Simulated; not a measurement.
**Ti2W3: a closer look at a trial structure**

This session takes a relaxed cell of Ti2W3 and sets out to see whether it has a gap, which orbitals make up the states near it and how charge is shared, tighten the relaxation, test it by its phonons and get its elastic tensor.

Computed with an electronic-structure code (DFT PBE, scalar-relativistic, plane waves, PAW, unless a step's input says otherwise).

2 further runs of the same task are left out: 2 that didn't finish. Runs told in other sessions of the task aren't counted.

## Step 1: The starting structure

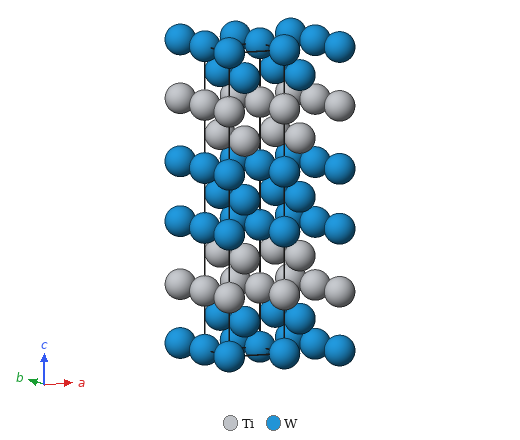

The starting structure, seen slightly off an axis (titanium light grey, tungsten blue). 2×2×1 cells are drawn. Atoms on the faces are drawn again on the opposite ones. The cell drawn here is the conventional one.

Coordinates:

```cif
data_structure
_symmetry_space_group_name_H-M 'P 1'
_symmetry_Int_Tables_number 1
_cell_length_a 8.3727
_cell_length_b 8.3727
_cell_length_c 8.3727
_cell_angle_alpha 158.084
_cell_angle_beta 158.084
_cell_angle_gamma 31.189
_cell_volume 81.71
loop_
_atom_site_label
_atom_site_type_symbol
_atom_site_fract_x
_atom_site_fract_y
_atom_site_fract_z
_atom_site_occupancy
Ti1 Ti 0.19380 0.19380 0.00000 1
Ti2 Ti 0.80620 0.80620 0.00000 1
W1 W 0.00000 0.00000 0.00000 1
W2 W 0.59863 0.59863 0.00000 1
W3 W 0.40137 0.40137 0.00000 1
```

It is the end of an earlier relaxation with the same method, from a generated guess; it is a trial structure. At a tolerance of 0.05 Å it has space group I4/mmm (No. 139); it has 16.34 Å³/atom, an uncorrected energy of +0.00 eV/atom over the elements.

## Step 2: Static run: bands, density of states and charges

File input.yaml:

```yaml
crystal:
  lattice:
    - [-1.5915607, 1.5915607, 8.0644984]
    - [1.5915607, -1.5915607, 8.0644984]
    - [1.5915607, 1.5915607, -8.0644984]
  atoms:
    - { symbol: Ti, position: [0.1938, 0.1938, 0.0] }
    - { symbol: Ti, position: [0.8062, 0.8062, 0.0] }
    - { symbol: W, position: [0.0, 0.0, 0.0] }
    - { symbol: W, position: [0.598631, 0.598631, 0.0] }
    - { symbol: W, position: [0.401369, 0.401369, 0.0] }
basis:
  ecutwfc: 420
kpoints:
  mp_grid: { grid: [16, 16, 16] }
  band_path:
    path:
      - [[0.0, 0.0, 0.0], [0.0, 0.0, 0.5], [0.25, 0.25, 0.25], [0.0, 0.5, 0.0], [0.0, 0.0, 0.0], [0.5, 0.5, -0.5], [0.25973715, 0.74026285, -0.25973715]]
      - [[-0.25973715, 0.25973715, 0.25973715], [0.0, 0.0, 0.0]]
      - [[0.0, 0.0, 0.5], [-0.01947429, 0.01947429, 0.5]]
      - [[0.5, 0.5, -0.01947429], [0.5, 0.5, -0.5]]
    npoints: 14
hamiltonian:
  xc: pbe
scf:
  occupations: { method: gaussian, width: 0.1 }
  n_extra_bands: 12
output:
  forces: true
  stress: true
  eigenvalues: true
  populations: true
  dos: { projected: true, de: 0.02, nscf_kmesh: { grid: [20, 20, 20] } }
  bader: true
  write_density: true
  write_potential: true
  elf: true
  volumetric_format: npy
```

Run with:

```
$ dft run input.yaml --threads 1 --pin off --max-ram 3072MiB --backend cpu --events-out ev --progress --plain --runs-dir out
```

The log of the run:

```text
Warning: RAYON_NUM_THREADS=1 ignored (pool sized by the plan → 1); use --threads N
basis.fft_grid_basis auto: the FFT boxes are laid along the combinations [[1, -1, 0], [0, 1, 0], [1, 0, 1]] of the cell's own vectors, 4.502, 8.373 and 3.183 Å long. The dense box has 32×60×24 points. Along the cell's own vectors, as sized, it would have 60×60×60, 4.69 times as many. Of the 16 symmetry operations that the crystal satisfies within crystal.symmetry.tolerance (time reversal apart; of a slab, those that keep its plane) the dense box along the cell's own vectors carries 16, and the one as laid loses 14 of those. basis.fft_grid_basis: typed keeps the cell's own vectors: state it where this run's energies or levels are differenced outside the engine with another run's, or held beside a run that keeps those vectors. Those combinations have planes normal to reciprocal vector 3, as the cell's own vectors have. Each planar average written beside output.write_density, output.write_potential has a row for each plane of the box: 24. The volumetric files lie along those combinations, not along the cell's own vectors: a cube or XSF file states them, and fields.json those of NumPy files.
scf.n_extra_bands = 12 over 33 filled bands (N_el = 66.0): the run solves 45 bands
Engine: dft, x86_64-unknown-linux-gnu
Pseudopotentials: kind: paw
Pseudopotential: Ti, paw, valence charge 12, recommended cutoff 420 eV (normal), Ti.paw
Pseudopotential: W, paw, valence charge 14, recommended cutoff 420 eV (normal), W.paw
Functional definition: PBE
  parameter kappa = 0.804
  parameter beta = 0.06672455060314922
  exchange = pbe_x(kappa = kappa, mu = beta*pi^2/3)
  correlation = pbe_c(beta = beta)
Crystal: 5 atoms, lattice volume = 81.712 Å³
Basis set: ecut = 420 eV, 1607 PW (Γ), FFT grids on a1−a2, a2, a1+a3, exchange–correlation on 64×120×48 points (8 copies of the dense FFT grid, shifted against one another)
Bands: 45, of which v1, the nominal top of the filled ones, is band 33 counted from 1 (32 counted from 0)
Symmetry: 16 space group operations
Space group: I4/mmm (ITA 139), of the structure as read, at distance tolerance 4.3e-5 Å
k-points: 349 of 4096
Non-local potential: Ti, projectors of the file, l = 0: 3, l = 1: 2, l = 2: 3, l = 3: 1
Non-local potential: W, projectors of the file, l = 0: 3, l = 1: 2, l = 2: 2, l = 3: 1
PAW form: soft (Blöchl's): semilocal exchange-correlation on the pseudo side does not see the compensation charge
PAW one-centre angular grid: Ti, 590 points (default); XC on 64 Gauss nodes
PAW one-centre angular grid: W, 590 points (default); XC on 64 Gauss nodes
Initial density: superposition of atomic densities (neutral atoms: chi_scale 0, normalization atom), corrected by the library's trained network
Initial wavefunctions: pseudopotential atomic-orbital guess
Functional: x = pbe(κ = 0.804, μ = 0.2195149727645171), c = pbe(β = 0.06672455060314922)
SCF iter   1: F=—  HF=-36153.820582 eV  |F-HF|=—  |Δ(HF+E_count)|=         —  Δρ=7.04e-3  dr2=1.85e-1  ethr=1.77e-3  ⟨swp⟩=4.6  Hψ=56657  notcnv=0  defer=2
preconditioner: auto → Kerker (q_TF=auto, 2.633 Å⁻¹)  [metal: Δε(μ)=0.003 eV  Ē_g=4.808 eV  σ=0.100 eV  W_gap=0.02  n_scr=22 (ndim 8)  ℏωp=20.9 eV  f_vac=0.000  D(μ)=5.92/eV (n_scr^D=60)]
SCF iter   2: F=—  HF=-36153.810285 eV  |F-HF|=—  |Δ(HF+E_count)|=   1.03e-2  Δρ=3.95e-3  dr2=6.49e-2  ethr=2.80e-4  ⟨swp⟩=1.0  Hψ=18497  notcnv=0  defer=23
SCF iter   3: F=—  HF=-36153.805487 eV  |F-HF|=—  |Δ(HF+E_count)|=   4.80e-3  Δρ=4.11e-4  dr2=1.05e-4  ethr=9.83e-5  ⟨swp⟩=1.8  Hψ=15308  notcnv=0  defer=23
SCF iter   4: F=—  HF=-36153.805441 eV  |F-HF|=—  |Δ(HF+E_count)|=   4.61e-5  Δρ=1.14e-4  dr2=3.55e-5  ethr=1.59e-7  ⟨swp⟩=2.0  Hψ=25688  notcnv=0  defer=23
SCF iter   5: F=—  HF=-36153.805440 eV  |F-HF|=—  |Δ(HF+E_count)|=   1.55e-6  Δρ=2.55e-5  dr2=9.42e-7  ethr=5.37e-8  ⟨swp⟩=1.8  Hψ=16095  notcnv=0  defer=32
SCF iter   6: F=-36153.805440 eV  HF=-36153.805440 eV  |F-HF|=3.46e-8  |Δ(HF+E_count)|=   5.69e-8  Δρ=5.78e-6  dr2=4.77e-8  ethr=1.52e-10  ⟨swp⟩=12.5  Hψ=98226  notcnv=0
SCF 1 converged in 6 iterations: F = -36153.805440 eV  dr2 = 4.77e-8
NSCF: frozen V_eff on 130 k-points
NSCF: frozen V_eff on 641 k-points
SCF converged after 6 iterations
Free energy (F): -36153.805440 eV
Harris-Foulkes:  -36153.805440 eV  (|F-HF|=3.46e-8)
Internal energy: -36153.775847 eV  (E = F + TS)
E sigma→0 (E₀):  -36153.790643 eV
Entropy (-TS):   -0.029593 eV (-5.919 meV/atom)
Fermi energy:    18.347158 eV
--- Per-component energies (eV) ---
  E_band       = -582.750818
  E_kinetic    = 1894.818384
  E_local      = -3566.401516  (includes V_loc(G=0)·N_el)
  E_nonlocal   = 18.358892
  E_hartree    = 1373.634023
  E_xc         = -995.623695
  E_vxc        = -960.220877  (∫ρ·V_xc dr)
  E_paw        = -27782.662040  (= ΣΔE_a)
  E_vpaw       = -716.579225  (= ΣTr[D̂ρ^β])
  E_aug_tail   = 0.000050  (compensation charges beyond the density's cutoff)
  E_ewald      = -7095.899945
  E_smearing   = -0.029593  (= −TS)
  E_closure    = 0.000000  (closes the sum)
  Σ components = -36153.805440   (vs F -36153.805440, Δ=0.00e0)
--- Forces (eV/Å), atoms counted from 1 ---
  atom   1  Ti     0.00000000     0.00000000    -0.00159955
  atom   2  Ti     0.00000000     0.00000000     0.00159955
  atom   3  W      0.00000000    -0.00000000     0.00000000
  atom   4  W      0.00000000     0.00000000     0.00532679
  atom   5  W      0.00000000    -0.00000000    -0.00532679
  max |Σ_I F_I| component: 8.67e-19 eV/Å
--- Stress (GPa, compression-positive) ---
        0.026483       0.000000       0.000000
        0.000000       0.026483       0.000000
        0.000000       0.000000       0.030164
  P = ⅓ Tr σ = 0.0277 GPa (0.277 kbar)
--- Band table (eV; the first three rows and the last of 349) ---
  k-point 0: bands = ["-55.1934", "-54.9585", "-54.9362", "-37.9321", "-37.8449", "-19.6290", "-19.5661", "-19.5661", "-19.3166", "-19.1334", "-19.1334", "-18.9924", "-18.9205", "-18.9205", "-14.2959", "-14.1677", "-14.1677", "-14.0494", "-14.0014", "-14.0014", "10.2220", "13.1493", "13.8112", "13.8345", "14.3455", "15.3624", "15.8402", "17.8334", "17.8334", "18.0425", "18.1741", "18.5066", "18.5066", "18.7028", "19.2770", "19.2770", "19.6558", "20.3346", "21.1793", "21.1905", "21.4180", "21.4180", "21.7825", "21.7825", "21.8938"]
  k-point 1: bands = ["-55.1910", "-54.9578", "-54.9374", "-37.9295", "-37.8456", "-19.6360", "-19.5826", "-19.5783", "-19.2931", "-19.1517", "-19.1411", "-18.9709", "-18.9420", "-18.9233", "-14.2941", "-14.1778", "-14.1744", "-14.0399", "-14.0106", "-14.0050", "10.3924", "13.2348", "13.8979", "13.9501", "14.4222", "15.4241", "15.9233", "17.5986", "17.6501", "17.7760", "17.8245", "18.6394", "18.7206", "18.9850", "18.9881", "19.4874", "20.2416", "20.5290", "20.7527", "20.8344", "21.1759", "21.1821", "21.4675", "21.8303", "21.8593"]
  k-point 2: bands = ["-55.1845", "-54.9560", "-54.9404", "-37.9218", "-37.8473", "-19.6522", "-19.6173", "-19.6128", "-19.2431", "-19.1806", "-19.1629", "-18.9978", "-18.9372", "-18.9312", "-14.2914", "-14.1965", "-14.1936", "-14.0342", "-14.0232", "-14.0151", "10.8843", "13.4946", "14.1346", "14.2895", "14.6552", "15.5981", "16.1570", "17.2021", "17.2051", "17.3429", "17.4719", "18.4649", "18.5876", "18.9869", "19.6100", "19.6428", "19.6715", "20.0155", "20.8888", "21.1845", "21.1884", "21.4652", "21.5895", "21.7847", "21.9589"]
  k-point 348: bands = ["-55.1934", "-54.9585", "-54.9362", "-37.9322", "-37.8449", "-19.6285", "-19.5662", "-19.5662", "-19.3195", "-19.1330", "-19.1330", "-18.9898", "-18.9208", "-18.9208", "-14.2931", "-14.1677", "-14.1677", "-14.0525", "-14.0014", "-14.0014", "10.4692", "12.1872", "13.7779", "13.8641", "15.1758", "15.7044", "15.9559", "17.0484", "17.8112", "17.8112", "18.2349", "18.5740", "18.5740", "19.2991", "19.8072", "19.8072", "19.9049", "19.9049", "20.2741", "20.3054", "21.0576", "21.2733", "21.5721", "21.6821", "22.5414"]
--- Löwdin populations: 5 sites ---
  site symbol       q [e]
     0     Ti     11.7897
     1     Ti     11.7897
     2      W     13.8673
     3      W     13.9741
     4      W     13.9741
  spilling = 0.009167 (of n_electrons = 66.000000)
--- Bader charges: 5 sites ---
  site symbol  charge [e]  shift [e]
     0     Ti      0.8118     0.0036
     1     Ti      0.8118     0.0036
     2      W     -0.0465     0.0000
     3      W     -0.7885     0.0036
     4      W     -0.7885     0.0036
  estimated error of the sums over rays = 7.0e-4 e
```

It took 2 min on 1 thread of Intel Xeon 6975P-C (Granite Rapids), shared host; peak memory 1.6 GiB.

Per atom:

| atom | Löwdin electrons | Bader charge (e) | Bader volume (Å³) |
| --- | --- | --- | --- |
| Ti1 | 11.79 | +0.81 | 12.4 |
| Ti2 | 11.79 | +0.81 | 12.4 |
| W3 | 13.87 | -0.05 | 16.4 |
| W4 | 13.97 | -0.79 | 20.2 |
| W5 | 13.97 | -0.79 | 20.2 |

The Löwdin counts miss 0.60 of the 66 electrons, which the atomic orbitals do not span, so they are no charges.

From bands.tsv, the levels nearest the Fermi level at the path's corners, in eV from the Fermi level:

| point | band 29 | band 30 | band 31 | band 32 | band 33 | band 34 | band 35 | band 36 |
| --- | --- | --- | --- | --- | --- | --- | --- | --- |
| Γ | -0.51 | -0.30 | -0.17 | 0.16 | 0.16 | 0.36 | 0.93 | 0.93 |
| X | -1.36 | -0.92 | -0.81 | -0.54 | 0.34 | 0.46 | 1.37 | 2.85 |
| P | -1.27 | -0.89 | -0.89 | -0.22 | -0.22 | 1.05 | 1.05 | 2.86 |
| N | -1.14 | -0.73 | -0.44 | -0.12 | 0.01 | 0.77 | 0.98 | 1.16 |
| Γ | -0.51 | -0.30 | -0.17 | 0.16 | 0.16 | 0.36 | 0.93 | 0.93 |
| M | -0.54 | -0.54 | -0.11 | 0.23 | 0.23 | 0.95 | 1.46 | 1.46 |
| S | -1.13 | -0.74 | -0.68 | -0.20 | 0.58 | 0.66 | 0.89 | 1.03 |
| S0 | -1.13 | -0.74 | -0.68 | -0.20 | 0.58 | 0.66 | 0.89 | 1.03 |
| Γ | -0.51 | -0.30 | -0.17 | 0.16 | 0.16 | 0.36 | 0.93 | 0.93 |
| X | -1.36 | -0.92 | -0.81 | -0.54 | 0.34 | 0.46 | 1.37 | 2.85 |
| R | -1.33 | -0.92 | -0.82 | -0.55 | 0.31 | 0.42 | 1.30 | 2.82 |
| G | -1.33 | -0.92 | -0.82 | -0.55 | 0.31 | 0.42 | 1.30 | 2.82 |
| M | -0.54 | -0.54 | -0.11 | 0.23 | 0.23 | 0.95 | 1.46 | 1.46 |

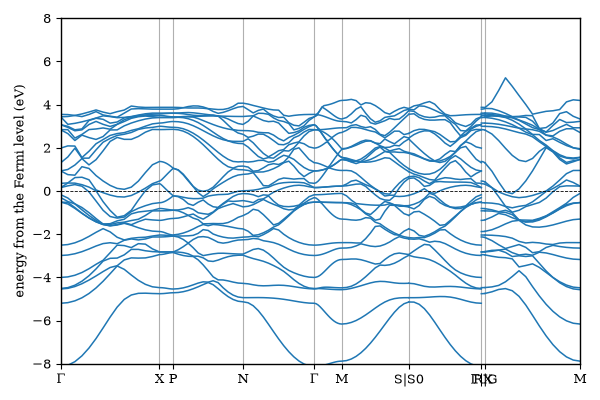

Bands along the path. Deeper bands lie below the window drawn.

States per cell in windows of 1 eV, from dos.tsv and pdos.tsv (zero at the Fermi level):

```
from  to  total  Ti 3d  W 6s  W 5d
  -8  -7   0.30   0.00  0.23  0.01
  -7  -6   0.39   0.01  0.28  0.03
  -6  -5   1.03   0.02  0.49  0.27
  -5  -4   3.17   0.18  0.70  1.97
  -4  -3   3.51   0.38  0.23  2.39
  -3  -2   5.11   0.81  0.13  3.75
  -2  -1   5.84   1.71  0.15  3.57
  -1   0   6.64   2.75  0.27  2.99
   0   1   3.50   1.82  0.12  1.12
   1   2   3.92   1.91  0.05  1.81
   2   3   7.00   3.56  0.05  3.25
```

The solved bands begin to run out at 3.5 eV, so nothing above is shown.

Below -8 eV lie 40 or so more states.

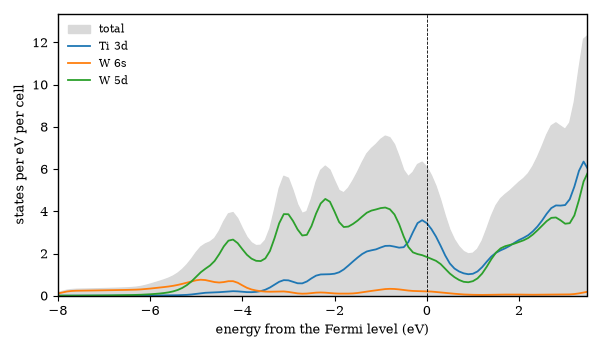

Total and projected density of states, smoothed over about 0.40 eV.

Axes a, b and c in the maps are those of this run's conventional cell (a, b, c = 3.183, 3.183, 16.129 Å).

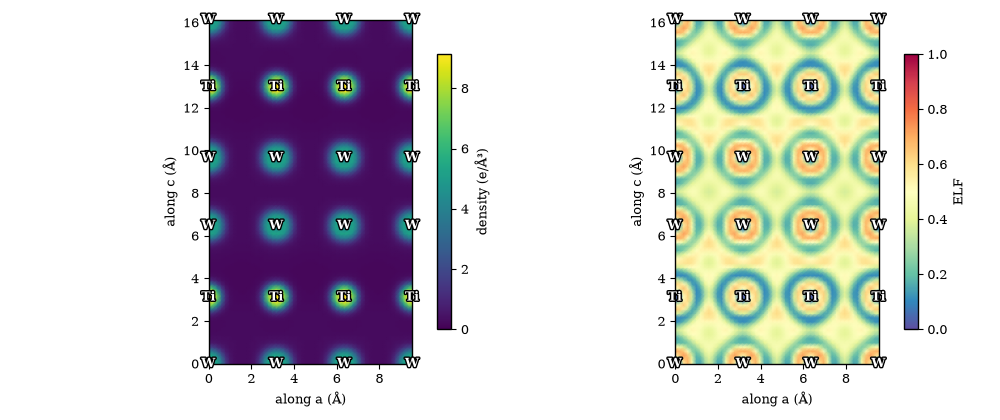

Density (left) and ELF (right) in a lattice plane of the grid's cell (edges 3.18 and 16.13 Å, at 0.000 of the third edge), which holds Ti and W. Only atoms in the plane are labelled; the density scale stops at 9.13 e/Å³. Both are smooth fields of the valence electrons: close to the nuclei they are not physical.

The highest ELF values outside the cores: 0.61 between the atoms, 1.8 Å from Ti.

(Continued in part 2 of 3.)
